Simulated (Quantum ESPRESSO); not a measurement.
# Band extrema and thermoelectric coefficients of KLiH2 (invented, alpha-NaFeO2 type), part 4 of 5

Wanted: the gap, valleys, effective masses and constant-relaxation-time transport of KLiH2 (invented, alpha-NaFeO2 type).

Quantum ESPRESSO 7.5; DFT LDA, scalar-relativistic, plane waves, GBRV ultrasoft pseudopotentials.

So far, gap on the ground-state mesh (eV): step 2 (a first look on a coarse mesh) 3.03; step 3 (relaxing the structure) 2.83. The relaxed cell has a = 3.313, c = 16.963 Å (conventional setting).

## Step 5: Bands over the whole zone

A mesh of 12×12×12 points at fixed density shows where the extrema lie and feeds the interpolation.

File nscf.in:

```
&control
  verbosity = 'high'
   calculation = 'nscf'
   prefix = 'x'
   outdir = './tmp'
   pseudo_dir = './pseudo'
/
&system
  nbnd = 17
   ibrav = 0
   nat = 4
   ntyp = 3
   ecutwfc = 45.0
   ecutrho = 270.0
   occupations = 'fixed'
/
&electrons
  diago_full_acc = .true.
  diago_thr_init = 1.0d-9
   conv_thr = 1.0d-12
   mixing_beta = 0.7
   electron_maxstep = 100
/
ATOMIC_SPECIES
 Li      6.9400  Li.upf
 K      39.0983  K.upf
 H       1.0080  H.upf
CELL_PARAMETERS angstrom
     1.656509490    0.956386200    5.654384243
    -1.656509490    0.956386200    5.654384243
     0.000000000   -1.912772400    5.654384243
ATOMIC_POSITIONS crystal
 Li     0.000000000   0.000000000   0.000000000
 K      0.500000000   0.500000000   0.500000000
 H      0.269743421   0.269743421   0.269743421
 H      0.730256579   0.730256579   0.730256579
K_POINTS automatic
 12 12 12 0 0 0
```

On the command line:

```
> OMP_NUM_THREADS=1 mpirun -n 4 pw.x -nk 4 -in nscf.in > nscf.out
```

Log:

```text
[banner, memory and clock lines left out]
Program PWSCF v.7.5

     Atomic positions and unit cell read from directory:
     ./tmp/x.save/

     Message from routine setup:
     using ibrav=0 with symmetry is DISCOURAGED, use correct ibrav instead

     G-vector sticks info

     bravais-lattice index     =            0
     lattice parameter (alat)  =      11.2801  a.u.
     unit-cell volume          =     362.7107 (a.u.)^3
     number of atoms/cell      =            4
     number of atomic types    =            3
     number of electrons       =        14.00
     number of Kohn-Sham states=           17
     kinetic-energy cutoff     =      45.0000  Ry
     charge density cutoff     =     270.0000  Ry
     Exchange-correlation=  SLA  PZ   NOGX NOGC
                           (   1   1   0   0   0   0   0)

     celldm(1)=  11.280060  celldm(2)=   0.000000  celldm(3)=   0.000000
     celldm(4)=   0.000000  celldm(5)=   0.000000  celldm(6)=   0.000000

     crystal axes: (cart. coord. in units of alat)
               a(1) = (   0.277512   0.160221   0.947268 )
               a(2) = (  -0.277512   0.160221   0.947268 )
               a(3) = (   0.000000  -0.320443   0.947268 )

     reciprocal axes: (cart. coord. in units 2 pi/alat)
               b(1) = (  1.801725  1.040227  0.351889 )
               b(2) = ( -1.801725  1.040227  0.351889 )
               b(3) = (  0.000000 -2.080453  0.351889 )

     PseudoPot. # 1 for Li read from file:
     ./pseudo/Li.upf
     Pseudo is Ultrasoft, Zval =  3.0
     Using radial grid of  751 points,  5 beta functions with:
                l(1) =   0
                l(2) =   0
                l(3) =   0
                l(4) =   1
                l(5) =   1
     Q(r) pseudized with 10 coefficients,  rinner =    1.150   1.150   1.150

     PseudoPot. # 2 for K  read from file:
     ./pseudo/K.upf
     Pseudo is Ultrasoft + core correction, Zval =  9.0
     Using radial grid of  841 points,  6 beta functions with:
                l(1) =   0
                l(2) =   0
                l(3) =   1
                l(4) =   1
                l(5) =   2
                l(6) =   2
     Q(r) pseudized with  6 coefficients,  rinner =    1.500   1.500   1.500
                                                       1.500   1.500

     PseudoPot. # 3 for H  read from file:
     ./pseudo/H.upf
     Pseudo is Ultrasoft, Zval =  1.0
     Using radial grid of  615 points,  2 beta functions with:
                l(1) =   0
                l(2) =   0
     Q(r) pseudized with  8 coefficients,  rinner =    0.700

     atomic species   valence    mass     pseudopotential
     Li                3.00     6.94000     Li( 1.00)
     K                 9.00    39.09830     K ( 1.00)
     H                 1.00     1.00800     H ( 1.00)

     12 Sym. Ops., with inversion, found

   Cartesian axes

     site n.     atom                  positions (alat units)
         1        Li     tau(   1) = (   0.0000000   0.0000000   0.0000000  )
         2        K      tau(   2) = (   0.0000000   0.0000000   1.4209017  )
         3        H      tau(   3) = (   0.0000000   0.0000000   0.7665578  )
         4        H      tau(   4) = (   0.0000000   0.0000000   2.0752456  )

   Crystallographic axes

     site n.     atom                  positions (cryst. coord.)
         1        Li     tau(   1) = (  0.0000000  0.0000000  0.0000000  )
         2        K      tau(   2) = (  0.5000000  0.5000000  0.5000000  )
         3        H      tau(   3) = (  0.2697434  0.2697434  0.2697434  )
         4        H      tau(   4) = (  0.7302566  0.7302566  0.7302566  )

     number of k points=   189
                       cart. coord. in units 2pi/alat
        k(    1) = (   0.0000000   0.0000000   0.0000000), wk =   0.0011574
        k(    2) = (   0.0000000  -0.1733711   0.0293241), wk =   0.0069444
        k(    3) = (   0.0000000  -0.3467422   0.0586482), wk =   0.0069444
        k(    4) = (   0.0000000  -0.5201133   0.0879723), wk =   0.0069444
        k(    5) = (   0.0000000  -0.6934845   0.1172964), wk =   0.0069444
        k(    6) = (   0.0000000  -0.8668556   0.1466205), wk =   0.0069444
        [...]

                       cryst. coord.
        k(    1) = (   0.0000000   0.0000000   0.0000000), wk =   0.0011574
        k(    2) = (  -0.0000000  -0.0000000   0.0833333), wk =   0.0069444
        k(    3) = (  -0.0000000  -0.0000000   0.1666667), wk =   0.0069444
        k(    4) = (  -0.0000000  -0.0000000   0.2500000), wk =   0.0069444
        k(    5) = (  -0.0000000  -0.0000000   0.3333333), wk =   0.0069444
        k(    6) = (  -0.0000000  -0.0000000   0.4166667), wk =   0.0069444
        [...]

     Dense  grid:    27205 G-vectors     FFT dimensions: (  60,  60,  60)

     Smooth grid:    14829 G-vectors     FFT dimensions: (  50,  50,  50)

     Dynamical RAM for                 wfc:       0.48 MB

     Dynamical RAM for     wfc (w. buffer):       0.48 MB

     Dynamical RAM for           str. fact:       1.25 MB

     Dynamical RAM for           local pot:       0.00 MB

     Dynamical RAM for          nlocal pot:       0.87 MB

     Dynamical RAM for                qrad:       3.96 MB

     Dynamical RAM for          rho,v,vnew:       6.19 MB

     Dynamical RAM for           G-vectors:       1.67 MB

     Dynamical RAM for          h,s,v(r/c):       0.05 MB

     Dynamical RAM for          <psi|beta>:       0.01 MB

     Dynamical RAM for                 psi:       0.96 MB

     Dynamical RAM for                hpsi:       0.96 MB

     Dynamical RAM for                spsi:       0.96 MB

     Dynamical RAM for      wfcinit/wfcrot:       0.97 MB

     Dynamical RAM for           addusdens:      19.82 MB

     The potential is recalculated from file :
     ./tmp/x.save/charge-density

     Starting wfcs are   15 randomized atomic wfcs +    2 random wfcs

     Band Structure Calculation
     Davidson diagonalization with overlap

     Computing kpt #:     1  of    48 on this pool

     Computing kpt #:     2  of    48 on this pool

     Computing kpt #:     3  of    48 on this pool

     Computing kpt #:     4  of    48 on this pool

     Computing kpt #:     5  of    48 on this pool

     Computing kpt #:     6  of    48 on this pool

     Computing kpt #:     7  of    48 on this pool

     Computing kpt #:     8  of    48 on this pool

     Computing kpt #:     9  of    48 on this pool

     Computing kpt #:    10  of    48 on this pool

     Computing kpt #:    11  of    48 on this pool

     Computing kpt #:    12  of    48 on this pool

     Computing kpt #:    13  of    48 on this pool

     Computing kpt #:    14  of    48 on this pool

     Computing kpt #:    15  of    48 on this pool

     Computing kpt #:    16  of    48 on this pool

[...]
Computing kpt #:    41  of    48 on this pool

     Computing kpt #:    42  of    48 on this pool

     Computing kpt #:    43  of    48 on this pool

     Computing kpt #:    44  of    48 on this pool

     Computing kpt #:    45  of    48 on this pool

     Computing kpt #:    46  of    48 on this pool

     Computing kpt #:    47  of    48 on this pool

     Computing kpt #:    48  of    48 on this pool

     ethr =  1.00E-09,  avg # of iterations = 47.6

     End of band structure calculation

          k = 0.0000 0.0000 0.0000 (  1847 PWs)   bands (ev):

   -41.2989 -27.1524 -10.8319 -10.3067 -10.3067  -1.4895   1.5043   5.0934
     9.7094   9.7094  11.7869  12.0957  12.0957  12.5275  13.9522  14.8227
    14.8227

          k = 0.0000-0.1734 0.0293 (  1852 PWs)   bands (ev):

   -41.2986 -27.1394 -10.8132 -10.3975 -10.3246  -1.3733   1.5210   5.2840
     9.2551   9.8800  11.7228  11.8010  11.8789  12.5779  13.5077  14.7351
    14.7471

          k = 0.0000-0.3467 0.0586 (  1851 PWs)   bands (ev):

   -41.2976 -27.1038 -10.7616 -10.6369 -10.3730  -1.0473   1.5763   5.7930
     8.3760  10.3752  10.7833  11.3814  11.6480  11.9601  13.2542  14.5248
    14.5563

          k = 0.0000-0.5201 0.0880 (  1847 PWs)   bands (ev):

   -41.2962 -27.0546 -10.9468 -10.6898 -10.4380  -0.5723   1.6833   6.3460
     7.5983   9.6301  10.6900  10.7835  11.2093  11.6403  13.4250  14.3280
    14.5722

     [... levels at further points cut ...]
          k = 0.0000 0.0000-0.5278 (  1858 PWs)   bands (ev):

   -41.2989 -27.1523 -10.8468 -10.3068 -10.3068  -0.5928   0.0020   6.4635
     9.6708   9.6708  10.9052  11.8366  12.1321  12.1321  13.8449  15.4629
    15.4629

     highest occupied, lowest unoccupied level (ev):     2.3009    5.0934

     XML data file, pseudopotentials, collected wavefunctions
```

The job ended after 56 s (4 MPI ranks of Arm Neoverse V2, shared host; peak memory 0.09 GiB; 3.7 min of CPU time).

Numbers from this step:

```
gap on the band mesh : 2.792 eV
```

## Step 6: Bands along a path

Eigenvalues along a path through the zone show the dispersion between the points of the mesh.

A path through the symmetry points, for the eye.

bands.in, as its differences from nscf.in of step 5:

```diff
@@ -2,3 +2,3 @@
   verbosity = 'high'
-   calculation = 'nscf'
+   calculation = 'bands'
    prefix = 'x'
@@ -36,3 +36,12 @@
  H      0.730256579   0.730256579   0.730256579
-K_POINTS automatic
- 12 12 12 0 0 0
+K_POINTS crystal
+ 59
+   0.000000000  0.000000000  0.000000000 1
+   0.062500000  0.062500000  0.062500000 1
+   0.125000000  0.125000000  0.125000000 1
+   0.187500000  0.187500000  0.187500000 1
+   0.250000000  0.250000000  0.250000000 1
+   0.312500000  0.312500000  0.312500000 1
+   0.375000000  0.375000000  0.375000000 1
+   0.437500000  0.437500000  0.437500000 1
+      [... 51 more points cut here ...]
```

On the command line:

```
> OMP_NUM_THREADS=1 mpirun -n 4 pw.x -nk 4 -in bands.in > bands.out
```

Log:

```text
[banner, memory and clock lines left out]
Program PWSCF v.7.5

     Atomic positions and unit cell read from directory:
     ./tmp/x.save/

     Message from routine setup:
     using ibrav=0 with symmetry is DISCOURAGED, use correct ibrav instead

     G-vector sticks info

     bravais-lattice index     =            0
     lattice parameter (alat)  =      11.2801  a.u.
     unit-cell volume          =     362.7107 (a.u.)^3
     number of atoms/cell      =            4
     number of atomic types    =            3
     number of electrons       =        14.00
     number of Kohn-Sham states=           17
     kinetic-energy cutoff     =      45.0000  Ry
     charge density cutoff     =     270.0000  Ry
     Exchange-correlation=  SLA  PZ   NOGX NOGC
                           (   1   1   0   0   0   0   0)

     celldm(1)=  11.280060  celldm(2)=   0.000000  celldm(3)=   0.000000
     celldm(4)=   0.000000  celldm(5)=   0.000000  celldm(6)=   0.000000

     crystal axes: (cart. coord. in units of alat)
               a(1) = (   0.277512   0.160221   0.947268 )
               a(2) = (  -0.277512   0.160221   0.947268 )
               a(3) = (   0.000000  -0.320443   0.947268 )

     reciprocal axes: (cart. coord. in units 2 pi/alat)
               b(1) = (  1.801725  1.040227  0.351889 )
               b(2) = ( -1.801725  1.040227  0.351889 )
               b(3) = (  0.000000 -2.080453  0.351889 )

     PseudoPot. # 1 for Li read from file:
     ./pseudo/Li.upf
     Pseudo is Ultrasoft, Zval =  3.0
     Using radial grid of  751 points,  5 beta functions with:
                l(1) =   0
                l(2) =   0
                l(3) =   0
                l(4) =   1
                l(5) =   1
     Q(r) pseudized with 10 coefficients,  rinner =    1.150   1.150   1.150

     PseudoPot. # 2 for K  read from file:
     ./pseudo/K.upf
     Pseudo is Ultrasoft + core correction, Zval =  9.0
     Using radial grid of  841 points,  6 beta functions with:
                l(1) =   0
                l(2) =   0
                l(3) =   1
                l(4) =   1
                l(5) =   2
                l(6) =   2
     Q(r) pseudized with  6 coefficients,  rinner =    1.500   1.500   1.500
                                                       1.500   1.500

     PseudoPot. # 3 for H  read from file:
     ./pseudo/H.upf
     Pseudo is Ultrasoft, Zval =  1.0
     Using radial grid of  615 points,  2 beta functions with:
                l(1) =   0
                l(2) =   0
     Q(r) pseudized with  8 coefficients,  rinner =    0.700

     atomic species   valence    mass     pseudopotential
     Li                3.00     6.94000     Li( 1.00)
     K                 9.00    39.09830     K ( 1.00)
     H                 1.00     1.00800     H ( 1.00)

     12 Sym. Ops., with inversion, found

   Cartesian axes

     site n.     atom                  positions (alat units)
         1        Li     tau(   1) = (   0.0000000   0.0000000   0.0000000  )
         2        K      tau(   2) = (   0.0000000   0.0000000   1.4209017  )
         3        H      tau(   3) = (   0.0000000   0.0000000   0.7665578  )
         4        H      tau(   4) = (   0.0000000   0.0000000   2.0752456  )

   Crystallographic axes

     site n.     atom                  positions (cryst. coord.)
         1        Li     tau(   1) = (  0.0000000  0.0000000  0.0000000  )
         2        K      tau(   2) = (  0.5000000  0.5000000  0.5000000  )
         3        H      tau(   3) = (  0.2697434  0.2697434  0.2697434  )
         4        H      tau(   4) = (  0.7302566  0.7302566  0.7302566  )

     number of k points=    59
                       cart. coord. in units 2pi/alat
        k(    1) = (   0.0000000   0.0000000   0.0000000), wk =   0.0338983
        k(    2) = (   0.0000000   0.0000000   0.0659792), wk =   0.0338983
        k(    3) = (   0.0000000   0.0000000   0.1319585), wk =   0.0338983
        k(    4) = (   0.0000000   0.0000000   0.1979377), wk =   0.0338983
        k(    5) = (   0.0000000   0.0000000   0.2639169), wk =   0.0338983
        k(    6) = (  -0.0000000  -0.0000000   0.3298961), wk =   0.0338983
        [...]

                       cryst. coord.
        k(    1) = (   0.0000000   0.0000000   0.0000000), wk =   0.0338983
        k(    2) = (   0.0625000   0.0625000   0.0625000), wk =   0.0338983
        k(    3) = (   0.1250000   0.1250000   0.1250000), wk =   0.0338983
        k(    4) = (   0.1875000   0.1875000   0.1875000), wk =   0.0338983
        k(    5) = (   0.2500000   0.2500000   0.2500000), wk =   0.0338983
        k(    6) = (   0.3125000   0.3125000   0.3125000), wk =   0.0338983
        [...]

     Dense  grid:    27205 G-vectors     FFT dimensions: (  60,  60,  60)

     Smooth grid:    14829 G-vectors     FFT dimensions: (  50,  50,  50)

     Dynamical RAM for                 wfc:       0.48 MB

     Dynamical RAM for     wfc (w. buffer):       0.48 MB

     Dynamical RAM for           str. fact:       1.25 MB

     Dynamical RAM for           local pot:       0.00 MB

     Dynamical RAM for          nlocal pot:       0.87 MB

     Dynamical RAM for                qrad:       3.96 MB

     Dynamical RAM for          rho,v,vnew:       6.19 MB

     Dynamical RAM for           G-vectors:       1.67 MB

     Dynamical RAM for          h,s,v(r/c):       0.05 MB

     Dynamical RAM for          <psi|beta>:       0.01 MB

     Dynamical RAM for                 psi:       0.96 MB

     Dynamical RAM for                hpsi:       0.96 MB

     Dynamical RAM for                spsi:       0.96 MB

     Dynamical RAM for      wfcinit/wfcrot:       0.97 MB

     Dynamical RAM for           addusdens:      19.82 MB

     The potential is recalculated from file :
     ./tmp/x.save/charge-density

     Starting wfcs are   15 randomized atomic wfcs +    2 random wfcs

     Band Structure Calculation
     Davidson diagonalization with overlap

     Computing kpt #:     1  of    15 on this pool

     Computing kpt #:     2  of    15 on this pool

     Computing kpt #:     3  of    15 on this pool

     Computing kpt #:     4  of    15 on this pool

     Computing kpt #:     5  of    15 on this pool

     Computing kpt #:     6  of    15 on this pool

     Computing kpt #:     7  of    15 on this pool

     Computing kpt #:     8  of    15 on this pool

     Computing kpt #:     9  of    15 on this pool

     Computing kpt #:    10  of    15 on this pool

     Computing kpt #:    11  of    15 on this pool

     Computing kpt #:    12  of    15 on this pool

     Computing kpt #:    13  of    15 on this pool

     Computing kpt #:    14  of    15 on this pool

     Computing kpt #:    15  of    15 on this pool

     ethr =  1.00E-09,  avg # of iterations = 50.8

     End of band structure calculation

          k = 0.0000 0.0000 0.0000 (  1847 PWs)   bands (ev):

   -41.2989 -27.1524 -10.8319 -10.3067 -10.3067  -1.4895   1.5043   5.0934
     9.7094   9.7094  11.7869  12.0957  12.0957  12.5275  13.9522  14.8227
    14.8227

          k = 0.0000 0.0000 0.0660 (  1856 PWs)   bands (ev):

   -41.2989 -27.1524 -10.8325 -10.3067 -10.3067  -1.4702   1.4544   5.1474
     9.7078   9.7078  11.7339  12.0961  12.0961  12.5724  13.8748  14.8443
    14.8443

          k = 0.0000 0.0000 0.1320 (  1865 PWs)   bands (ev):

   -41.2989 -27.1524 -10.8342 -10.3068 -10.3068  -1.4127   1.3146   5.2979
     9.7037   9.7037  11.6080  12.0985  12.0985  12.6584  13.6864  14.9067
    14.9067

          k = 0.0000 0.0000 0.1979 (  1865 PWs)   bands (ev):

   -41.2989 -27.1524 -10.8366 -10.3068 -10.3068  -1.3185   1.1085   5.5176
     9.6975   9.6975  11.4565  12.1031  12.1031  12.6764  13.5125  15.0027
    15.0027

     [... levels at further points cut ...]
          k = 0.0000 0.0000 0.0000 (  1847 PWs)   bands (ev):

   -41.2989 -27.1524 -10.8319 -10.3067 -10.3067  -1.4895   1.5043   5.0934
     9.7094   9.7094  11.7869  12.0957  12.0957  12.5275  13.9522  14.8227
    14.8227

     XML data file, pseudopotentials, collected wavefunctions
```

Elapsed: 19 s, on 4 MPI ranks; peak memory 0.09 GiB.

The electronic bands at the labelled points (eV, zero at the Fermi or highest occupied level of the dense run; v1 is the highest filled band, c1 the lowest empty one):

| point | v2 | v1 | c1 | c2 | c3 | c4 |
| --- | --- | --- | --- | --- | --- | --- |
| Γ | -3.79 | -0.80 | 2.79 | 7.41 | 7.41 | 9.49 |
| T | -2.89 | -2.30 | 4.16 | 7.37 | 7.37 | 8.60 |
| H2 | -0.88 | -0.55 | 4.23 | 4.40 | 5.21 | 5.78 |
| jump to H0 | -0.88 | -0.55 | 4.23 | 4.40 | 5.21 | 5.78 |
| L | -1.79 | 0.00 | 3.00 | 4.50 | 5.52 | 7.66 |
| Γ | -3.79 | -0.80 | 2.79 | 7.41 | 7.41 | 9.49 |
| S0 | -0.74 | -0.68 | 4.25 | 4.48 | 5.03 | 5.93 |
| jump to S2 | -0.74 | -0.68 | 4.25 | 4.48 | 5.03 | 5.93 |
| F | -1.20 | -0.75 | 2.88 | 4.67 | 6.03 | 8.08 |
| Γ | -3.79 | -0.80 | 2.79 | 7.41 | 7.41 | 9.49 |

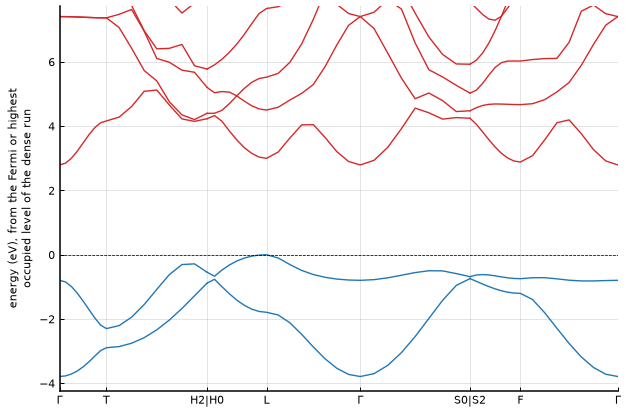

Electronic bands along the path; lines of filled and empty bands in two colours.

On this path the gap is indirect, 2.79 eV, with the valence top at L and the conduction bottom at Γ. The least direct gap is 3.00 eV.

(Continued in part 5 of 5.)

[Launcher and loader lines and one remark on files are left out of these logs.]

[Logs are printed without paths, hosts, clocks, repeated set-up lines and the standing remarks that a program may print on its own settings, such as how far it seeks lower states.]

[Hosts, paths, dates, database ids (printed as entryN), source tags and the programs' standing remarks are cut or masked in the printed files.]
